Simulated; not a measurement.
# Sc2TaF3: from a guess to a relaxed structure, part 2 of 3

Aim: relax a trial structure of Sc2TaF3 and see where it ends.

DFT PBE, scalar-relativistic, plane waves, PAW. Earlier steps stand in the parts before.

### 4 A loose first relaxation

input.yaml, as its differences from that of step 3:

```diff
@@ -8,3 +8,3 @@
     - { symbol: Sc, position: [0.0, 0.0, 0.70679957] }
-    - { symbol: Ta, position: [0.0, 0.0, 0.0], spin: 1.0 }
+    - { symbol: Ta, position: [0.0, 0.0, 0.0] }
     - { symbol: F, position: [0.5, 0.0, 0.5] }
@@ -25,4 +25,6 @@
   eigenvalues: true
-  populations: true
-magnetization:
-  spin_polarized: true
+relax:
+  adjacent_minimum: "off"
+  f_tol: 0.04
+  max_steps: 70
+  cell: { stress_tol: 0.4 }
```

The run is started by

```sh
$ dft run input.yaml --threads 1 --pin off --max-ram 2560MiB --backend cpu --events-out ev --progress --plain --runs-dir out
```

Output:

```text
Warning: RAYON_NUM_THREADS=1 ignored (pool sized by the plan → 1); use --threads N
Engine: dft, x86_64-unknown-linux-gnu
Pseudopotentials: kind: paw
Pseudopotential: Sc, paw, valence charge 11, recommended cutoff 420 eV (normal), Sc.paw
Pseudopotential: Ta, paw, valence charge 13, recommended cutoff 420 eV (normal), Ta.paw
Pseudopotential: F, paw, valence charge 7, recommended cutoff 420 eV (normal), F.paw
Functional definition: PBE
  parameter kappa = 0.804
  parameter beta = 0.06672455060314922
  exchange = pbe_x(kappa = kappa, mu = beta*pi^2/3)
  correlation = pbe_c(beta = beta)
Crystal: 6 atoms, lattice volume = 87.199 Å³
Basis set: ecut = 420 eV, 1677 PW (Γ), exchange–correlation on 48×48×120 points (8 copies of the dense FFT grid, shifted against one another)
Bands: 34, of which v1, the nominal top of the filled ones, is band 28 counted from 1 (27 counted from 0)
Symmetry: 24 space group operations
Space group: P6/mmm (ITA 191), of the structure as read, at distance tolerance 4.4e-5 Å
k-points: 14 of 72
Non-local potential: Sc, projectors of the file, l = 0: 3, l = 1: 2, l = 2: 3, l = 3: 1
Non-local potential: Ta, projectors of the file, l = 0: 3, l = 1: 2, l = 2: 2, l = 3: 1
Non-local potential: F, projectors of the file, l = 0: 2, l = 1: 2, l = 2: 1
PAW form: soft (Blöchl's): semilocal exchange-correlation on the pseudo side does not see the compensation charge
PAW one-centre angular grid: Sc, 590 points (default); XC on 64 Gauss nodes
PAW one-centre angular grid: Ta, 590 points (default); XC on 64 Gauss nodes
PAW one-centre angular grid: F, 110 points (default); XC on 64 Gauss nodes
Initial density: superposition of atomic densities (neutral atoms: chi_scale 0, normalization atom), corrected by the library's trained network
Initial wavefunctions: pseudopotential atomic-orbital guess
Functional: x = pbe(κ = 0.804, μ = 0.2195149727645171), c = pbe(β = 0.06672455060314922)
SCF iter   1: F=—  HF=-16618.016050 eV  |F-HF|=—  |Δ(HF+E_count)|=         —  Δρ=6.80e-2  dr2=1.59e1  ethr=1.77e-3  ⟨swp⟩=4.4  Hψ=1849  notcnv=0
preconditioner: auto → Kerker (q_TF=auto, 2.534 Å⁻¹)  [metal: Δε(μ)=0.011 eV  Ē_g=6.044 eV  σ=0.100 eV  W_gap=0.06  n_scr=24 (ndim 8)  ℏωp=20.3 eV  f_vac=0.000  D(μ)=6.61/eV (n_scr^D=80)]
SCF iter   2: F=—  HF=-16617.595065 eV  |F-HF|=—  |Δ(HF+E_count)|=   4.21e-1  Δρ=2.21e-2  dr2=2.90e0  ethr=1.77e-3  ⟨swp⟩=2.0  Hψ=654  notcnv=0  defer=19
preconditioner: auto → Resta (q_TF=auto, 2.534 Å⁻¹)  ε∞=12.4  [insulator: Δε(μ)=0.118 eV  Ē_g=6.012 eV  σ=0.100 eV  W_gap=0.59  n_scr=24 (ndim 8)  ℏωp=20.3 eV  f_vac=0.000  D(μ)=3.37/eV (n_scr^D=36)  ε∞_Penn≈12.4]
SCF iter   3: F=—  HF=-16617.468134 eV  |F-HF|=—  |Δ(HF+E_count)|=   1.27e-1  Δρ=1.40e-2  dr2=7.24e-1  ethr=1.77e-3  ⟨swp⟩=2.0  Hψ=543  notcnv=0  defer=19
SCF iter   4: F=—  HF=-16617.416996 eV  |F-HF|=—  |Δ(HF+E_count)|=   5.11e-2  Δρ=7.89e-3  dr2=2.40e-2  ethr=1.29e-3  ⟨swp⟩=2.1  Hψ=633  notcnv=0  defer=11
SCF iter   5: F=—  HF=-16617.411886 eV  |F-HF|=—  |Δ(HF+E_count)|=   5.11e-3  Δρ=3.97e-3  dr2=2.10e-2  ethr=4.28e-5  ⟨swp⟩=2.6  Hψ=665  notcnv=0  defer=11
SCF iter   6: F=—  HF=-16617.410877 eV  |F-HF|=—  |Δ(HF+E_count)|=   1.01e-3  Δρ=3.42e-4  dr2=1.76e-4  ethr=3.76e-5  ⟨swp⟩=1.0  Hψ=465  notcnv=0  defer=11
SCF iter   7: F=—  HF=-16617.410879 eV  |F-HF|=—  |Δ(HF+E_count)|=   1.67e-6  Δρ=1.77e-4  dr2=7.22e-5  ethr=3.14e-7  ⟨swp⟩=2.4  Hψ=683  notcnv=0  defer=11
SCF iter   8: F=—  HF=-16617.410880 eV  |F-HF|=—  |Δ(HF+E_count)|=   1.42e-6  Δρ=4.04e-5  dr2=2.92e-6  ethr=1.29e-7  ⟨swp⟩=1.0  Hψ=470  notcnv=0  defer=11
SCF iter   9: F=-16617.410880 eV  HF=-16617.410880 eV  |F-HF|=3.97e-8  |Δ(HF+E_count)|=   7.23e-8  Δρ=8.72e-6  dr2=9.34e-8  ethr=1.79e-10  ⟨swp⟩=7.2  Hψ=1969  notcnv=0
SCF 1 converged in 9 iterations: F = -16617.410880 eV  dr2 = 9.34e-8
relax step   1: F+E_penalty+E_count = -16617.41088002 eV  Δ(F+E_penalty+E_count) = +0.000e0 eV  max|allowed force component| = 3.068e0 eV/Å  Δτ_max = 0.0000 Å  P = +35.926 GPa  Ω = 87.199 Å³  (9 SCF iters, dr2 threshold 1.00e-7 eV, accepted)
Crystal: 6 atoms, lattice volume = 95.693 Å³
Basis set: ecut = 420 eV, 1851 PW (Γ), exchange–correlation on 48×48×120 points (8 copies of the dense FFT grid, shifted against one another)
Initial density: handed on by an earlier stage of this run
Initial wavefunctions: those handed on with the density
SCF iter   1: F=—  HF=-16626.343859 eV  |F-HF|=—  |Δ(HF+E_count)|=         —  Δρ=1.02e-1  dr2=5.95e1  ethr=3.10e-3  ⟨swp⟩=8.0  Hψ=2268  notcnv=0
preconditioner: auto → Resta (q_TF=auto, 2.495 Å⁻¹)  ε∞=8.1  [insulator: Δε(μ)=0.137 eV  Ē_g=7.252 eV  σ=0.100 eV  W_gap=0.54  n_scr=24 (ndim 8)  ℏωp=19.4 eV  f_vac=0.000  D(μ)=4.58/eV (n_scr^D=36)  ε∞_Penn≈8.1]
SCF iter   2: F=—  HF=-16620.740196 eV  |F-HF|=—  |Δ(HF+E_count)|=    5.60e0  Δρ=3.11e-2  dr2=1.68e0  ethr=3.10e-3  ⟨swp⟩=4.2  Hψ=1045  notcnv=0  defer=14
preconditioner: auto → Kerker (q_TF=auto, 2.495 Å⁻¹)  [metal: Δε(μ)=0.074 eV  Ē_g=5.664 eV  σ=0.100 eV  W_gap=0.39  n_scr=24 (ndim 8)  ℏωp=19.4 eV  f_vac=0.000  D(μ)=4.25/eV (n_scr^D=36)]
SCF iter   3: F=—  HF=-16620.437124 eV  |F-HF|=—  |Δ(HF+E_count)|=   3.03e-1  Δρ=2.40e-2  dr2=4.10e-1  ethr=3.00e-3  ⟨swp⟩=2.2  Hψ=654  notcnv=0  defer=13
SCF iter   4: F=—  HF=-16620.365868 eV  |F-HF|=—  |Δ(HF+E_count)|=   7.13e-2  Δρ=2.24e-2  dr2=1.34e0  ethr=7.33e-4  ⟨swp⟩=2.6  Hψ=849  notcnv=0  defer=10  recentre
SCF iter   5: F=—  HF=-16620.300927 eV  |F-HF|=—  |Δ(HF+E_count)|=   6.49e-2  Δρ=1.49e-2  dr2=2.36e-1  ethr=7.33e-4  ⟨swp⟩=2.0  Hψ=599  notcnv=0  defer=10
SCF iter   6: F=—  HF=-16620.287142 eV  |F-HF|=—  |Δ(HF+E_count)|=   1.38e-2  Δρ=2.85e-3  dr2=1.40e-2  ethr=4.21e-4  ⟨swp⟩=1.1  Hψ=563  notcnv=0  defer=10
SCF iter   7: F=—  HF=-16620.287309 eV  |F-HF|=—  |Δ(HF+E_count)|=   1.67e-4  Δρ=3.39e-3  dr2=2.15e-2  ethr=2.50e-5  ⟨swp⟩=1.1  Hψ=468  notcnv=0  defer=10
SCF iter   8: F=—  HF=-16620.286654 eV  |F-HF|=—  |Δ(HF+E_count)|=   6.55e-4  Δρ=1.04e-3  dr2=2.08e-3  ethr=2.50e-5  ⟨swp⟩=1.0  Hψ=466  notcnv=0  defer=10
SCF iter   9: F=—  HF=-16620.286587 eV  |F-HF|=—  |Δ(HF+E_count)|=   6.66e-5  Δρ=3.60e-4  dr2=2.67e-4  ethr=3.71e-6  ⟨swp⟩=1.0  Hψ=466  notcnv=0  defer=10
SCF iter  10: F=—  HF=-16620.286441 eV  |F-HF|=—  |Δ(HF+E_count)|=   1.47e-4  Δρ=1.57e-4  dr2=4.79e-5  ethr=4.77e-7  ⟨swp⟩=1.0  Hψ=466  notcnv=0  defer=10
SCF iter  11: F=—  HF=-16620.286439 eV  |F-HF|=—  |Δ(HF+E_count)|=   1.59e-6  Δρ=4.11e-5  dr2=3.06e-6  ethr=8.56e-8  ⟨swp⟩=1.0  Hψ=466  notcnv=0  defer=10
SCF iter  12: F=-16620.286439 eV  HF=-16620.286439 eV  |F-HF|=6.38e-9  |Δ(HF+E_count)|=   1.00e-7  Δρ=2.41e-6  dr2=9.92e-9  ethr=1.07e-9  ⟨swp⟩=8.6  Hψ=1831  notcnv=0
the search or the solves at the SCF's close seem to have found levels that the self-consistency loop had missed (the run counts 2). By its estimate they hold under 1e-12 electrons; where the run keeps them, the occupations were computed again with them
SCF 2 converged in 12 iterations: F = -16620.286439 eV  dr2 = 9.92e-9
relax step   2: F+E_penalty+E_count = -16620.28643891 eV  Δ(F+E_penalty+E_count) = -2.876e0 eV  max|allowed force component| = 2.662e0 eV/Å  Δτ_max = 0.1042 Å  P = +18.558 GPa  Ω = 95.693 Å³  energy of the carried Pulay correction = -1.761e-2 eV  (12 SCF iters, dr2 threshold 6.00e-7 eV, accepted)
Crystal: 6 atoms, lattice volume = 101.214 Å³
Basis set: ecut = 420 eV, 1983 PW (Γ), exchange–correlation on 48×48×120 points (8 copies of the dense FFT grid, shifted against one another)
SCF iter   1: F=—  HF=-16626.456158 eV  |F-HF|=—  |Δ(HF+E_count)|=         —  Δρ=8.70e-2  dr2=4.47e1  ethr=3.10e-3  ⟨swp⟩=7.9  Hψ=2281  notcnv=0
preconditioner: auto → Kerker (q_TF=auto, 2.472 Å⁻¹)  [metal: Δε(μ)=0.051 eV  Ē_g=6.674 eV  σ=0.100 eV  W_gap=0.28  n_scr=36 (ndim 8)  ℏωp=18.8 eV  f_vac=0.000  D(μ)=8.87/eV (n_scr^D=112)]
SCF iter   2: F=—  HF=-16623.771930 eV  |F-HF|=—  |Δ(HF+E_count)|=    2.68e0  Δρ=3.12e-2  dr2=7.84e0  ethr=3.10e-3  ⟨swp⟩=4.1  Hψ=931  notcnv=1  defer=12
SCF iter   3: F=—  HF=-16622.895877 eV  |F-HF|=—  |Δ(HF+E_count)|=   8.76e-1  Δρ=1.64e-2  dr2=1.98e0  ethr=3.10e-3  ⟨swp⟩=3.4  Hψ=824  notcnv=0  defer=14
SCF iter   4: F=—  HF=-16622.903414 eV  |F-HF|=—  |Δ(HF+E_count)|=   7.54e-3  Δρ=7.19e-2  dr2=8.44e0  ethr=3.10e-3  ⟨swp⟩=2.7  Hψ=745  notcnv=0  defer=15  recentre
SCF iter   5: F=—  HF=-16623.113291 eV  |F-HF|=—  |Δ(HF+E_count)|=   2.10e-1  Δρ=4.10e-2  dr2=3.24e0  ethr=3.10e-3  ⟨swp⟩=2.7  Hψ=853  notcnv=0  defer=7
SCF iter   6: F=—  HF=-16622.876697 eV  |F-HF|=—  |Δ(HF+E_count)|=   2.37e-1  Δρ=3.41e-2  dr2=2.40e0  ethr=3.10e-3  ⟨swp⟩=1.1  Hψ=590  notcnv=0  defer=7
SCF iter   7: F=—  HF=-16622.607910 eV  |F-HF|=—  |Δ(HF+E_count)|=   2.69e-1  Δρ=1.48e-2  dr2=4.94e-1  ethr=3.10e-3  ⟨swp⟩=1.9  Hψ=498  notcnv=0  defer=7
SCF iter   8: F=—  HF=-16622.601450 eV  |F-HF|=—  |Δ(HF+E_count)|=   6.46e-3  Δρ=1.08e-2  dr2=2.84e-1  ethr=8.82e-4  ⟨swp⟩=1.4  Hψ=601  notcnv=0  defer=14
SCF iter   9: F=—  HF=-16622.591457 eV  |F-HF|=—  |Δ(HF+E_count)|=   9.99e-3  Δρ=3.75e-3  dr2=2.50e-2  ethr=5.07e-4  ⟨swp⟩=1.0  Hψ=460  notcnv=0  defer=14
SCF iter  10: F=—  HF=-16622.590535 eV  |F-HF|=—  |Δ(HF+E_count)|=   9.22e-4  Δρ=9.71e-4  dr2=1.16e-3  ethr=4.47e-5  ⟨swp⟩=1.0  Hψ=460  notcnv=0  defer=14
SCF iter  11: F=—  HF=-16622.590467 eV  |F-HF|=—  |Δ(HF+E_count)|=   6.78e-5  Δρ=4.69e-4  dr2=8.28e-4  ethr=2.08e-6  ⟨swp⟩=1.1  Hψ=461  notcnv=0  defer=14
SCF iter  12: F=—  HF=-16622.590454 eV  |F-HF|=—  |Δ(HF+E_count)|=   1.26e-5  Δρ=4.13e-4  dr2=5.58e-4  ethr=1.48e-6  ⟨swp⟩=1.0  Hψ=460  notcnv=0  defer=14
SCF iter  13: F=—  HF=-16622.590021 eV  |F-HF|=—  |Δ(HF+E_count)|=   4.33e-4  Δρ=3.01e-5  dr2=6.31e-7  ethr=9.96e-7  ⟨swp⟩=1.0  Hψ=466  notcnv=0  defer=14
SCF iter  14: F=—  HF=-16622.590021 eV  |F-HF|=—  |Δ(HF+E_count)|=   7.58e-8  Δρ=4.10e-5  dr2=3.21e-6  ethr=1.07e-9  ⟨swp⟩=10.6  Hψ=2184  notcnv=0
SCF iter  15: F=-16622.590021 eV  HF=-16622.590021 eV  |F-HF|=8.76e-8  |Δ(HF+E_count)|=   1.14e-7  Δρ=8.54e-6  dr2=9.48e-8  ethr=1.07e-9  ⟨swp⟩=2.7  Hψ=1396  notcnv=0
the search or the solves at the SCF's close seem to have found levels that the self-consistency loop had missed (the run counts 1). By its estimate they hold under 1e-12 electrons; where the run keeps them, the occupations were computed again with them
SCF 3 converged in 15 iterations: F = -16622.590021 eV  dr2 = 9.48e-8
relax step   3: F+E_penalty+E_count = -16622.59002052 eV  Δ(F+E_penalty+E_count) = -2.304e0 eV  max|allowed force component| = 1.679e0 eV/Å  Δτ_max = 0.1620 Å  P = +9.587 GPa  Ω = 101.214 Å³  energy of the carried Pulay correction = -2.822e-2 eV  (15 SCF iters, dr2 threshold 6.00e-7 eV, accepted)
[... 15 lines left out ...]
relax step   4: F+E_penalty+E_count = -16623.37242831 eV  Δ(F+E_penalty+E_count) = -7.824e-1 eV  max|allowed force component| = 1.008e0 eV/Å  Δτ_max = 0.1755 Å  P = +4.446 GPa  Ω = 105.692 Å³  energy of the carried Pulay correction = -3.637e-2 eV  (10 SCF iters, dr2 threshold 6.00e-7 eV, accepted)
[... 13 lines left out ...]
relax step   5: F+E_penalty+E_count = -16623.44589832 eV  Δ(F+E_penalty+E_count) = -7.347e-2 eV  max|allowed force component| = 3.022e-2 eV/Å  Δτ_max = 0.0387 Å  P = +1.803 GPa  Ω = 107.606 Å³  energy of the carried Pulay correction = -3.975e-2 eV  (8 SCF iters, dr2 threshold 6.00e-7 eV, accepted)
[... 13 lines left out ...]
relax step   6: F+E_penalty+E_count = -16623.45330225 eV  Δ(F+E_penalty+E_count) = -7.404e-3 eV  max|allowed force component| = 1.497e-2 eV/Å  Δτ_max = 0.0020 Å  P = -0.234 GPa  Ω = 109.309 Å³  energy of the carried Pulay correction = -4.269e-2 eV  (8 SCF iters, dr2 threshold 6.00e-7 eV, accepted)
[... 13 lines left out ...]
relax step   7: F+E_penalty+E_count = -16623.96187693 eV  Δ(F+E_penalty+E_count) = -5.086e-1 eV  max|allowed force component| = 3.220e-2 eV/Å  Δτ_max = 0.0000 Å  P = +5.404 GPa  Ω = 109.309 Å³  stress off target by 7.42e0 GPa  SCF on the basis re-selected at this cell (its energy is not comparable with the rows above)  (8 SCF iters)
[... 14 lines left out ...]
relax step   8: F+E_penalty+E_count = -16624.09264436 eV  Δ(F+E_penalty+E_count) = -1.308e-1 eV  max|allowed force component| = 3.622e-3 eV/Å  Δτ_max = 0.0046 Å  P = +1.850 GPa  Ω = 114.305 Å³  energy of the carried Pulay correction = -1.297e-2 eV  (9 SCF iters, dr2 threshold 6.00e-7 eV, accepted)
[... 12 lines left out ...]
relax step   9: F+E_penalty+E_count = -16624.10327119 eV  Δ(F+E_penalty+E_count) = -1.063e-2 eV  max|allowed force component| = 4.297e-3 eV/Å  Δτ_max = 0.0063 Å  P = -0.098 GPa  Ω = 117.817 Å³  energy of the carried Pulay correction = -2.537e-2 eV  (8 SCF iters, dr2 threshold 6.00e-7 eV, accepted)
Basis set: ecut = 420 eV, 2253 PW (Γ), exchange–correlation on 60×60×108 points (8 copies of the dense FFT grid, shifted against one another)
iter 1 solved again at ethr=5.24e-7 eV; its pass at ethr=3.10e-3 eV (dr2=2.93e-4 eV) is discarded
SCF iter   1: F=—  HF=-16624.132953 eV  |F-HF|=—  |Δ(HF+E_count)|=         —  Δρ=8.64e-4  dr2=1.28e-4  ethr=5.24e-7  ⟨swp⟩=2.9  Hψ=2798  notcnv=0
preconditioner: auto → Kerker (q_TF=auto, 2.410 Å⁻¹)  [metal: Δε(μ)=0.032 eV  Ē_g=4.561 eV  σ=0.100 eV  W_gap=0.18  n_scr=36 (ndim 8)  ℏωp=17.4 eV  f_vac=0.001  D(μ)=7.90/eV (n_scr^D=80)]
SCF iter   2: F=—  HF=-16624.133666 eV  |F-HF|=—  |Δ(HF+E_count)|=   7.13e-4  Δρ=3.76e-4  dr2=2.38e-5  ethr=2.29e-7  ⟨swp⟩=2.0  Hψ=672  notcnv=0
SCF iter   3: F=—  HF=-16624.134005 eV  |F-HF|=—  |Δ(HF+E_count)|=   3.39e-4  Δρ=1.09e-4  dr2=2.79e-6  ethr=4.25e-8  ⟨swp⟩=2.1  Hψ=628  notcnv=0
SCF iter   4: F=—  HF=-16624.134025 eV  |F-HF|=—  |Δ(HF+E_count)|=   1.99e-5  Δρ=5.95e-6  dr2=9.45e-8  ethr=4.98e-9  ⟨swp⟩=2.0  Hψ=657  notcnv=0
SCF iter   5: F=—  HF=-16624.134025 eV  |F-HF|=—  |Δ(HF+E_count)|=   3.56e-8  Δρ=2.19e-6  dr2=1.14e-8  ethr=1.69e-10  ⟨swp⟩=2.4  Hψ=608  notcnv=0
SCF iter   6: F=-16624.134025 eV  HF=-16624.134025 eV  |F-HF|=9.09e-11  |Δ(HF+E_count)|=  6.37e-10  Δρ=4.39e-7  dr2=3.07e-10  ethr=6.86e-12  ⟨swp⟩=5.1  Hψ=1626  notcnv=0
SCF 10 converged in 6 iterations: F = -16624.134025 eV  dr2 = 3.07e-10
relax step  10: F+E_penalty+E_count = -16624.13402537 eV  Δ(F+E_penalty+E_count) = -3.075e-2 eV  max|allowed force component| = 1.864e-3 eV/Å  Δτ_max = 0.0000 Å  P = +0.050 GPa  Ω = 117.817 Å³  stress off target by 6.56e-2 GPa  SCF on the basis re-selected at this cell (its energy is not comparable with the rows above)  (6 SCF iters)
basis re-selected at this cell: Δ(F+E_penalty+E_count) = -3.075e-2 eV, ΔP = +0.149 GPa vs the last step (what re-selecting the basis moved, of the pressure what is left beyond the Pulay correction that the steps carried, after the strain that the cell walked since its last selection, with what the two solves' SCF thresholds leave and, on support functions, any second-order correction that the steps lacked; it is no measure of the basis error at this ecutwfc). The dense FFT grid was sized anew with the basis: this SCF ran on 30×30×54 points, the steps before it on 27×27×54, so part of this shift can come from that change (see relax.cell in the input reference). This SCF's stress stands 6.56e-2 GPa from its target on what of the cell is left free (relax.cell.stress_tol is 4.00e-1 GPa) and its largest allowed force component is 1.86e-3 eV/Å (relax.f_tol is 4.00e-2 eV/Å): within both
SCF converged after 6 iterations
Free energy (F): -16624.134025 eV
Harris-Foulkes:  -16624.134025 eV  (|F-HF|=9.09e-11)
Internal energy: -16624.094561 eV  (E = F + TS)
E sigma→0 (E₀):  -16624.114293 eV
Entropy (-TS):   -0.039465 eV (-6.577 meV/atom)
Fermi energy:    7.012378 eV
--- Per-component energies (eV) ---
  E_band       = -719.244978
  E_kinetic    = 1504.059708
  E_local      = -6423.907632  (includes V_loc(G=0)·N_el)
  E_nonlocal   = 401.043790
  E_hartree    = 2551.896297
  E_xc         = -661.735625
  E_vxc        = -762.909337  (∫ρ·V_xc dr)
  E_paw        = -10908.036107  (= ΣΔE_a)
  E_vpaw       = -541.331225  (= ΣTr[D̂ρ^β])
  E_aug_tail   = 0.006466  (compensation charges beyond the density's cutoff)
  E_ewald      = -3087.421459
  E_smearing   = -0.039465  (= −TS)
  E_closure    = 0.000000  (closes the sum)
  Σ components = -16624.134025   (vs F -16624.134025, Δ=0.00e0)
--- Forces (eV/Å), atoms counted from 1 ---
  atom   1  Sc     0.00000000     0.00000000     0.00186356
  atom   2  Sc     0.00000000    -0.00000000    -0.00186356
  atom   3  Ta     0.00000000    -0.00000000     0.00000000
  atom   4  F     -0.00000000    -0.00000000     0.00000000
  atom   5  F      0.00000000     0.00000000     0.00000000
  atom   6  F      0.00000000     0.00000000     0.00000000
  max |Σ_I F_I| component: 3.51e-29 eV/Å
--- Stress (GPa, compression-positive) ---
        0.065616       0.000000      -0.000000
        0.000000       0.065616      -0.000000
       -0.000000      -0.000000       0.019263
  P = ⅓ Tr σ = 0.0502 GPa (0.502 kbar)
--- Band table (eV; the first three rows and the last of 14) ---
  k-point 0: bands = ["-61.4154", "-43.2416", "-43.0485", "-27.9944", "-27.9944", "-27.5658", "-22.3300", "-21.8396", "-21.8396", "-21.6871", "-21.6871", "-21.1929", "-17.1766", "-14.8068", "-14.8068", "-0.0860", "0.1989", "0.1989", "0.6715", "3.0601", "3.0601", "3.2388", "5.0188", "5.7523", "6.7048", "6.7048", "7.4539", "7.4539", "7.5160", "7.5460", "7.5460", "8.1911", "9.0428", "9.0428"]
  k-point 1: bands = ["-61.4154", "-43.2423", "-43.0478", "-27.9944", "-27.9944", "-27.5691", "-22.2893", "-21.8403", "-21.8403", "-21.6864", "-21.6864", "-21.2344", "-17.1755", "-14.8068", "-14.8068", "-0.0859", "0.1968", "0.1968", "0.6329", "3.0582", "3.0582", "3.5602", "5.0183", "6.4744", "6.5793", "6.6765", "6.6765", "7.2124", "7.4393", "7.4393", "7.5984", "7.5984", "8.9016", "8.9016"]
  k-point 2: bands = ["-61.4153", "-43.2410", "-43.0482", "-27.9984", "-27.9955", "-27.5654", "-22.3203", "-21.8649", "-21.8463", "-21.6931", "-21.6887", "-21.1923", "-17.0486", "-14.9836", "-14.8012", "0.1024", "0.4128", "0.4529", "0.8515", "2.9199", "3.1327", "3.5796", "4.6300", "5.8152", "6.2111", "6.6241", "6.7444", "7.3498", "7.3860", "7.7849", "8.3766", "8.3852", "8.8706", "9.0582"]
  k-point 13: bands = ["-61.4150", "-43.2399", "-43.0462", "-28.0055", "-28.0055", "-27.5669", "-22.2389", "-21.9140", "-21.9140", "-21.7034", "-21.7034", "-21.2315", "-16.0760", "-16.0760", "-14.8256", "0.8419", "1.6380", "1.6380", "2.0470", "2.0470", "3.2147", "3.7215", "3.7215", "5.7885", "5.9473", "6.3467", "6.3467", "6.8269", "6.8269", "7.2191", "8.4956", "8.9664", "8.9664", "9.2145"]
--- Relaxed structure (8 steps of the walk, 8 accepted, 2 SCFs on fresh bases) ---
  F+E_penalty+E_count = -16624.13402537 eV   max|allowed force component| = 1.864e-3 eV/Å   (the final SCF, on the basis selected at the relaxed cell)
  cell:  # Å, volume = 117.8168 Å³
    - [4.156817560589776, -3.4542508191327637e-9, 0.0]
    - [-2.078408777303419, 3.5999096080951314, 0.0]
    - [0.0, 0.0, 7.873260611631217]
  atoms:
    - { symbol: Sc, position: [-2.0368532861588845e-35, -6.393335733903451e-35, 0.3430397849947194] }
    - { symbol: Sc, position: [9.546984337922328e-36, 1.0677787579308097e-34, 0.6569602150052809] }
    - { symbol: Ta, position: [2.9879412552155233e-35, 2.5590013975324244e-35, 0.0] }
    - { symbol: F, position: [0.5, -1.0339757656912846e-25, 0.5] }
    - { symbol: F, position: [-2.7755575615628914e-17, 0.4999999999999999, 0.5] }
    - { symbol: F, position: [0.5, 0.49999999999999994, 0.5] }
```

Wall time 37 s (1 thread of Intel Xeon at 2.70GHz, shared host); peak memory 0.43 GiB.

Step by step:

```csv
step,energy from step 1 (eV/cell),largest force component (eV/Å),pressure (GPa),volume (Å³)
1,0.0000,3.0681,35.93,87.20
2,-2.8756,2.6616,18.56,95.69
3,-5.1791,1.6791,9.59,101.21
4,-5.9615,1.0078,4.45,105.69
5,-6.0350,0.0302,1.80,107.61
6,-6.0424,0.0150,-0.23,109.31
7,-6.5510,0.0322,5.40,109.31
8,-6.6818,0.0036,1.85,114.30
9,-6.6924,0.0043,-0.10,117.82
10,-6.7231,0.0019,0.05,117.82
```

Step 1 is the start. Steps 7, 10 each repeat the geometry before them on a plane-wave basis chosen anew, so the energy can jump there without any move.

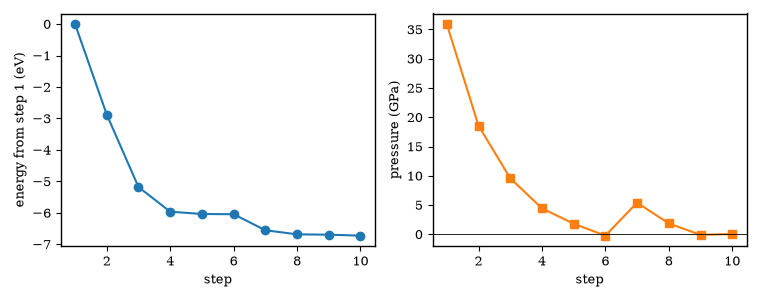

Energy and pressure along the relaxation.

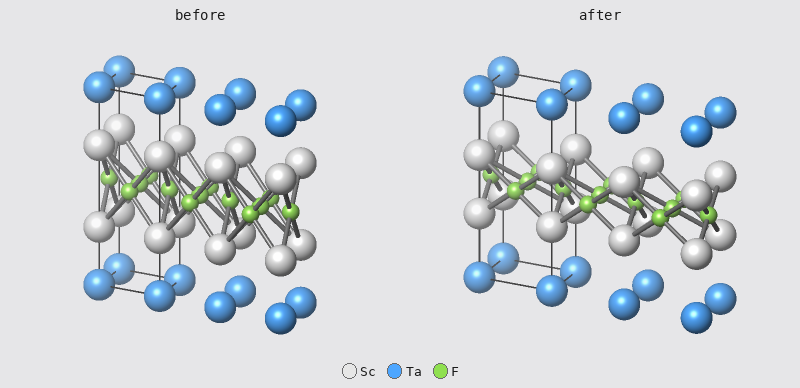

The structure before (left) and after (right) the relaxation, drawn at the same scale.

|  | before | after | change |
| --- | --- | --- | --- |
| a (Å) | 3.474 | 4.157 | +19.7 % |
| b (Å) | 3.474 | 4.157 | +19.7 % |
| c (Å) | 8.343 | 7.873 | -5.6 % |
| volume (Å³/atom) | 14.53 | 19.64 | +35.1 % |
| shortest distance (Å) | 1.737 | 2.078 | +19.7 % |
| space group (0.01 Å) | P6/mmm | P6/mmm | same |

Forces and stress were held to the start's 24 operations: a distortion of lower symmetry was not tested.

(Part 2 of 3 ends here.)
